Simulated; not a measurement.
**Single-point calculation of Ca$_{3}$BAsO$_{3}$**

System: Ca$_{3}$BAsO$_{3}$ (P1, 16 atoms in the cell).
Method: DFT with LDA, PAW plane waves, no spin polarisation.

The structure is a generated one, with these elements put on the sites of a known structure type; it need not be a known phase. Figures and captions count atoms from 1; the log counts them from 0 in places.

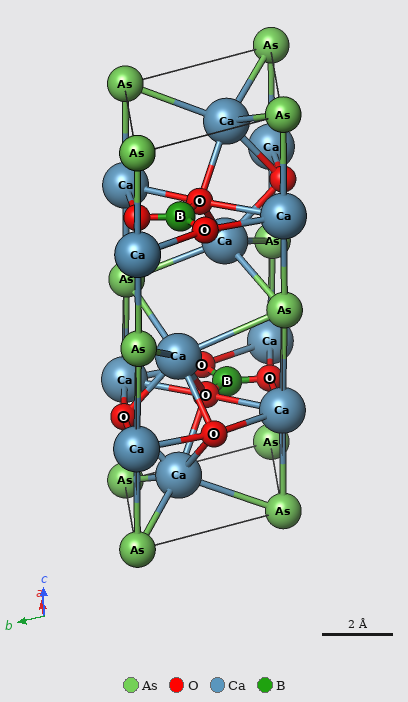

Fig. 1: The structure as given in the input (ball-and-stick view of the cell of the calculation, seen at an oblique angle).

The input:
```yaml
crystal:
  lattice:
    - [5.06493572, -0.01537845, 0.0112534]
    - [-2.54578579, 4.40790627, 0.00418803]
    - [0.02769761, 0.02789457, 12.45177587]
  atoms:
    - { symbol: As, position: [0.001943, 0.992476, 0.000337] }
    - { symbol: As, position: [0.001876, 0.983621, 0.506324] }
    - { symbol: O, position: [0.531068, 0.042226, 0.24775] }
    - { symbol: O, position: [0.483973, 0.525074, 0.749005] }
    - { symbol: O, position: [0.947931, 0.471783, 0.250733] }
    - { symbol: O, position: [0.483146, 0.955307, 0.749827] }
    - { symbol: O, position: [0.53103, 0.478983, 0.248704] }
    - { symbol: O, position: [0.061739, 0.522364, 0.749861] }
    - { symbol: Ca, position: [0.338719, 0.682497, 0.098818] }
    - { symbol: Ca, position: [0.662878, 0.338614, 0.599578] }
    - { symbol: Ca, position: [0.340375, 0.683378, 0.398467] }
    - { symbol: Ca, position: [0.667127, 0.326403, 0.899736] }
    - { symbol: B, position: [0.339142, 0.66968, 0.750344] }
    - { symbol: B, position: [0.654903, 0.324248, 0.245396] }
    - { symbol: Ca, position: [0.020274, 0.997167, 0.251494] }
    - { symbol: Ca, position: [0.991497, 0.991538, 0.746157] }
kpoints:
  mp_grid: { grid: [4, 4, 2], shift: [0.0, 0.0, 0.0] }
magnetization:
  spin_polarized: false
scf:
  occupations: { method: fermi_dirac }
  lower_state_search: "off"
  max_iter: 200
hamiltonian:
  pseudopotentials: { kind: paw }
  xc: lda
basis:
  ecutwfc: 420
  fft_grid_basis: typed
output:
  forces: true
  stress: true
  eigenvalues: true
  populations: true
  elf: true
  write_potential: true
  volumetric_format: npy
  dos:
    e_range: [-12, 8]
    de: 0.05
    projected: { site_lists: { As: [As], B: [B], Ca: [Ca], O: [O] } }
checkpoint:
  read: saved_state
```

Run on 1 thread of an x86-64 CPU, shared host.

Launched with:
```bash
dft run input.yaml --threads 1 --pin off --max-ram 2560MiB --backend cpu --events-out ev --progress --plain --runs-dir out
```

What the program printed:
```
Engine: dft, x86_64-unknown-linux-gnu
Pseudopotentials: kind: paw
Pseudopotential: As, paw, valence charge 15, recommended cutoff 420 eV (normal), As.paw
Pseudopotential: O, paw, valence charge 6, recommended cutoff 420 eV (normal), O.paw
Pseudopotential: Ca, paw, valence charge 10, recommended cutoff 420 eV (normal), Ca.paw
Pseudopotential: B, paw, valence charge 3, recommended cutoff 420 eV (normal), B.paw
Functional definition: SPW92
  exchange = slater_x
  correlation = pw_c
Crystal: 16 atoms, lattice volume = 277.505 Å³
Basis set: ecut = 420 eV, 5487 PW (Γ)
Bands: 82, of which v1, the nominal top of the filled ones, is band 66 counted from 1 (65 counted from 0)
Symmetry: 1 space group operations
Space group: P1 (ITA 1), of the structure as read, at distance tolerance 6.5e-5 Å
k-points: 20 of 32 (time reversal used)
Non-local potential: As, projectors of the file, l = 0: 2, l = 1: 2, l = 2: 3, l = 3: 1
Non-local potential: O, projectors of the file, l = 0: 2, l = 1: 2, l = 2: 1
Non-local potential: Ca, projectors of the file, l = 0: 3, l = 1: 2, l = 2: 2
Non-local potential: B, projectors of the file, l = 0: 2, l = 1: 2, l = 2: 1
PAW form: soft (Blöchl's): semilocal exchange-correlation on the pseudo side does not see the compensation charge
PAW frozen core: As, regenerated for the run's functional, and the local potential with it (the file was generated under x = pbe(κ = 0.804, μ = 0.2195149727645171), c = pbe(β = 0.06672455060314922))
PAW frozen core: O, regenerated for the run's functional, and the local potential with it (the file was generated under x = pbe(κ = 0.804, μ = 0.2195149727645171), c = pbe(β = 0.06672455060314922))
PAW frozen core: Ca, regenerated for the run's functional, and the local potential with it (the file was generated under x = pbe(κ = 0.804, μ = 0.2195149727645171), c = pbe(β = 0.06672455060314922))
PAW frozen core: B, regenerated for the run's functional, and the local potential with it (the file was generated under x = pbe(κ = 0.804, μ = 0.2195149727645171), c = pbe(β = 0.06672455060314922))
PAW one-centre angular grid: As, 590 points (default); XC on 64 Gauss nodes
PAW one-centre angular grid: O, 110 points (default); XC on 64 Gauss nodes
PAW one-centre angular grid: Ca, 110 points (default); XC on 64 Gauss nodes
PAW one-centre angular grid: B, 110 points (default); XC on 64 Gauss nodes
Initial density: read from a saved state, or passed on in memory by an earlier SCF of this step, an earlier step, the calling program or the single point that the run made first
Initial wavefunctions: pseudopotential atomic-orbital guess
Functional: x = slater, c = lda
iter 1 solved again at ethr=4.38e-7 eV; its pass at ethr=3.10e-3 eV (dr2=5.78e-4 eV) is discarded
SCF iter   1: F=—  HF=-23834.942025 eV  |F-HF|=—  |Δ(HF+E_count)|=         —  Δρ=6.26e-4  dr2=3.60e-4  ethr=4.38e-7  ⟨swp⟩=3.6  Hψ=12333  notcnv=0
preconditioner: auto → Resta (q_TF=auto, 2.411 Å⁻¹)  ε∞=3.0  [insulator: Δε(μ)=2.142 eV  Ē_g=15.716 eV  σ=0.100 eV  W_gap=1.00  n_scr=50 (ndim 8)  ℏωp=22.3 eV  f_vac=0.025  D(μ)=0.00/eV (n_scr^D=0)  ε∞_Penn≈3.0]
SCF iter   2: F=—  HF=-23834.942280 eV  |F-HF|=—  |Δ(HF+E_count)|=   2.55e-4  Δρ=3.21e-4  dr2=8.70e-5  ethr=2.73e-7  ⟨swp⟩=2.0  Hψ=2029  notcnv=0
SCF iter   3: F=—  HF=-23834.942228 eV  |F-HF|=—  |Δ(HF+E_count)|=   5.21e-5  Δρ=1.13e-4  dr2=2.62e-5  ethr=6.59e-8  ⟨swp⟩=2.0  Hψ=2273  notcnv=0
SCF iter   4: F=—  HF=-23834.942229 eV  |F-HF|=—  |Δ(HF+E_count)|=   1.66e-6  Δρ=2.30e-5  dr2=9.57e-7  ethr=1.99e-8  ⟨swp⟩=2.0  Hψ=2254  notcnv=0
SCF iter   5: F=—  HF=-23834.942230 eV  |F-HF|=—  |Δ(HF+E_count)|=   2.55e-7  Δρ=1.11e-5  dr2=1.68e-7  ethr=7.25e-10  ⟨swp⟩=2.0  Hψ=2301  notcnv=0
SCF iter   6: F=-23834.942230 eV  HF=-23834.942230 eV  |F-HF|=6.97e-9  |Δ(HF+E_count)|=   4.98e-8  Δρ=4.05e-6  dr2=2.69e-8  ethr=7.58e-11  ⟨swp⟩=14.4  Hψ=11646  notcnv=0
SCF 1 converged in 6 iterations: F = -23834.942230 eV  dr2 = 2.69e-8
  greatest PAW one-centre occupation: 0.999 electrons in one spin orbital (limit 2), on the As atom at site 0 (counted from 0), in its partial waves of l = 2
SCF converged after 6 iterations
Free energy (F): -23834.942230 eV
Harris-Foulkes:  -23834.942230 eV  (|F-HF|=6.97e-9)
Internal energy: -23834.942209 eV  (E = F + TS)
E sigma→0 (E₀):  -23834.942219 eV
Entropy (-TS):   -0.000021 eV (-0.001 meV/atom)
Fermi energy:    7.534661 eV
--- Per-component energies (eV) ---
  E_band       = -1454.463421
  E_kinetic    = 3047.981323
  E_local      = -11051.248391  (includes V_loc(G=0)·N_el)
  E_nonlocal   = -596.074294
  E_hartree    = 4573.774271
  E_xc         = -1474.625222
  E_vxc        = -1823.048109  (∫ρ·V_xc dr)
  E_paw        = -9441.907278  (= ΣΔE_a)
  E_vpaw       = -179.643718  (= ΣTr[D̂ρ^β])
  E_aug_tail   = 0.015652  (compensation charges beyond the density's cutoff)
  E_ewald      = -8899.380921
  E_core_change = 6.522652  (= ΣΔE_core)
  E_smearing   = -0.000021  (= −TS)
  E_closure    = 0.000000  (closes the sum)
  Σ components = -23834.942230   (vs F -23834.942230, Δ=0.00e0)
--- Forces (eV/Å), atoms counted from 1 ---
  atom   1  As    -0.01163692     0.07966495    -0.00511609
  atom   2  As    -0.07160020     0.19817444    -0.48380948
  atom   3  O     -0.56067506    -9.11925872    -0.05385295
  atom   4  O      7.00657893    -3.51013740    -0.08803521
  atom   5  O      6.69013714     3.82509056     0.06823136
  atom   6  O      0.08915427     8.38912621     0.06062331
  atom   7  O     -9.04414053     4.48779295     0.02459822
  atom   8  O    -10.14575311    -5.78890201    -0.00723764
  atom   9  Ca     0.14157855    -0.35267798     1.26588337
  atom  10  Ca     0.11037740    -0.11100348     1.43724270
  atom  11  Ca     0.08007318    -0.37380548    -1.24495821
  atom  12  Ca    -0.03876544     0.08034939    -1.40020587
  atom  13  B      2.94698682     0.75760987    -0.03270437
  atom  14  B      3.24406233     1.25802925     0.27845464
  atom  15  Ca    -0.52578735     0.04028814    -0.14117818
  atom  16  Ca     0.08945199     0.13966908     0.32208335
  max |Σ_I F_I| component: 4.20e-5 eV/Å
--- Stress (GPa, compression-positive) ---
       10.287968       0.411315      -0.203142
        0.411315       9.332989      -0.004730
       -0.203142      -0.004730      -8.437564
  P = ⅓ Tr σ = 3.7278 GPa (37.278 kbar)
--- Band table (eV; the first three rows and the last of 20) ---
  k-point 0: bands = ["-33.4580", "-33.2685", "-33.2638", "-33.2536", "-32.7337", "-32.5328", "-27.0015", "-27.0009", "-26.9826", "-26.9816", "-26.9796", "-26.8977", "-26.8967", "-26.8798", "-26.8788", "-26.8757", "-14.9261", "-14.7745", "-14.7516", "-14.7281", "-14.5850", "-14.5752", "-14.5642", "-14.5502", "-14.5329", "-14.5138", "-14.5068", "-14.4774", "-14.0925", "-14.0669", "-14.0006", "-13.8856", "-13.8692", "-13.8235", "-13.6569", "-13.5505", "-12.2038", "-11.7833", "-11.5391", "-11.3591", "-2.3007", "-2.1726", "-0.6432", "-0.4626", "0.5159", "0.5348", "0.5506", "0.6109", "0.7235", "0.7364", "3.5071", "3.8277", "3.8601", "3.9350", "4.0126", "4.1698", "4.3472", "4.4298", "5.0484", "5.7833", "5.8664", "6.0860", "6.1257", "6.1488", "6.2936", "6.3480", "8.4898", "9.0353", "9.0593", "9.2329", "9.6588", "9.6673", "10.2840", "10.5211", "10.5698", "10.6167", "10.7743", "10.8470", "10.9508", "11.2764", "11.3567", "11.4282"]
  k-point 1: bands = ["-33.4580", "-33.2686", "-33.2637", "-33.2536", "-32.7337", "-32.5328", "-27.0015", "-27.0009", "-26.9826", "-26.9816", "-26.9796", "-26.8977", "-26.8967", "-26.8798", "-26.8788", "-26.8757", "-14.9254", "-14.7761", "-14.7529", "-14.7281", "-14.5848", "-14.5732", "-14.5645", "-14.5436", "-14.5304", "-14.5149", "-14.5082", "-14.4840", "-14.0925", "-14.0670", "-14.0006", "-13.8857", "-13.8692", "-13.8235", "-13.6555", "-13.5515", "-12.2038", "-11.7833", "-11.5391", "-11.3591", "-2.2982", "-2.1751", "-0.6418", "-0.4633", "0.5160", "0.5505", "0.5600", "0.6108", "0.7017", "0.7254", "3.5079", "3.8228", "3.8640", "3.9458", "3.9997", "4.1725", "4.3502", "4.4274", "5.4357", "5.5807", "5.7824", "5.8664", "6.1559", "6.1743", "6.2596", "6.3151", "8.8100", "8.8935", "9.2252", "9.2842", "9.3970", "9.4046", "10.5712", "10.6298", "10.6981", "10.7712", "10.7859", "10.8182", "11.0485", "11.1121", "11.3527", "11.4402"]
  k-point 2: bands = ["-33.4576", "-33.2679", "-33.2625", "-33.2546", "-32.7337", "-32.5328", "-27.0014", "-27.0009", "-26.9826", "-26.9816", "-26.9796", "-26.8976", "-26.8967", "-26.8798", "-26.8788", "-26.8757", "-14.9210", "-14.8076", "-14.7736", "-14.7395", "-14.6026", "-14.5989", "-14.5804", "-14.5647", "-14.5435", "-14.5202", "-14.5095", "-14.4734", "-14.2532", "-14.0748", "-14.0623", "-14.0569", "-13.8800", "-13.8751", "-13.3937", "-13.2525", "-12.1744", "-11.7789", "-11.4810", "-11.3148", "-2.2064", "-2.0699", "-0.3776", "-0.2310", "0.4198", "0.5587", "0.5798", "0.6783", "0.6966", "0.8406", "3.2777", "3.4710", "3.6063", "3.7573", "3.9213", "3.9622", "4.1677", "4.1972", "5.3376", "5.3989", "5.4120", "5.4784", "5.6464", "6.0698", "6.2054", "6.2253", "9.0032", "9.0716", "9.4125", "9.7972", "10.0128", "10.0583", "10.2550", "10.3375", "10.4063", "10.6766", "11.2229", "11.2598", "11.3652", "11.4028", "11.4333", "11.5545"]
  k-point 19: bands = ["-33.4571", "-33.2675", "-33.2612", "-33.2553", "-32.7340", "-32.5327", "-27.0014", "-27.0008", "-26.9825", "-26.9816", "-26.9795", "-26.8976", "-26.8966", "-26.8798", "-26.8787", "-26.8757", "-15.0138", "-14.8218", "-14.7632", "-14.7539", "-14.6374", "-14.6231", "-14.5980", "-14.5510", "-14.5457", "-14.5314", "-14.5106", "-14.4740", "-14.2859", "-14.1876", "-14.0726", "-14.0528", "-13.8977", "-13.8723", "-13.2832", "-13.0638", "-12.1359", "-11.6496", "-11.5490", "-11.2804", "-2.1059", "-1.9730", "-0.2860", "-0.1274", "0.5770", "0.6808", "0.6987", "0.8112", "0.8235", "0.9998", "2.6563", "2.9829", "3.3388", "3.6418", "3.8401", "3.8505", "3.9643", "4.0071", "4.9115", "4.9508", "5.1625", "5.2552", "5.8980", "6.0481", "6.0584", "6.2018", "8.8199", "8.9011", "9.9024", "10.0037", "10.1090", "10.1775", "10.5243", "10.6148", "10.8348", "10.9101", "11.1333", "11.3143", "11.5008", "11.5915", "11.6518", "11.6933"]
--- Löwdin populations: 16 sites ---
  site symbol       q [e]
     0     As     16.7110
     1     As     16.7174
     2      O      6.8155
     3      O      6.8362
     4      O      6.8397
     5      O      6.8219
     6      O      6.7964
     7      O      6.7923
     8     Ca      8.4388
     9     Ca      8.4333
    10     Ca      8.4393
    11     Ca      8.4390
    12      B      2.6089
    13      B      2.6094
    14     Ca      8.3798
    15     Ca      8.3728
  spilling = 0.014760 (of n_electrons = 132.000000)
```

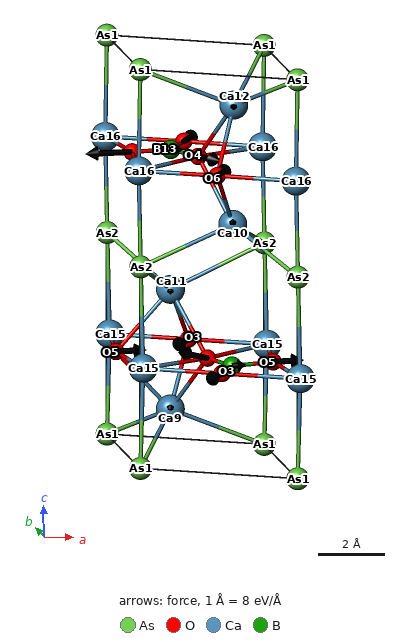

Fig. 2: Forces on the atoms as black arrows (ball-and-stick view of the cell of the calculation, seen slightly off an axis; atoms are numbered from 1 in the order of the input); the smallest are left out. The largest act on O8 (11.68 eV/Å); O7 (10.10 eV/Å); O3 (9.14 eV/Å); O6 (8.39 eV/Å), among others. The geometry is not a stationary point of this energy.

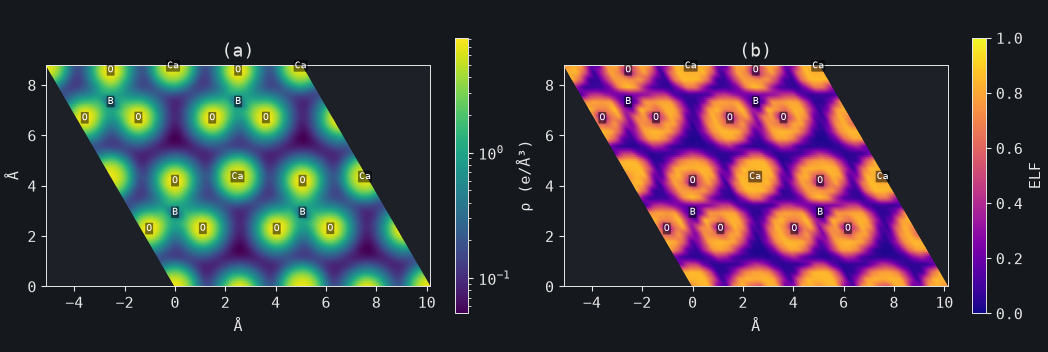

Fig. 3: (a) valence pseudo-density; (b) electron localisation function on the plane of lattice vectors 1 and 2 of the input at fractional height 0.749 along vector 3, 2 × 2 cells, interpolated from points about 0.3 Å apart. The plane passes within 0.2 Å of O, B and Ca sites. The density in this plane falls to 0.053 e/Å³ at its lowest. The fields are smooth PAW fields, not the true ones close to the nuclei.

Key numbers:

| quantity | value |
| --- | --- |
| outcome | converged |
| space group (tolerance 0.01 Å) | P1 (1) |
| electrons treated | 132 |
| free energy | −23834.9422 eV |
| Fermi energy | 7.535 eV |
| pressure | 3.73 GPa |
| largest force (length of the vector) | 11.681 eV/Å |
| wall time | 42 s |
| peak memory | 0.68 GiB |
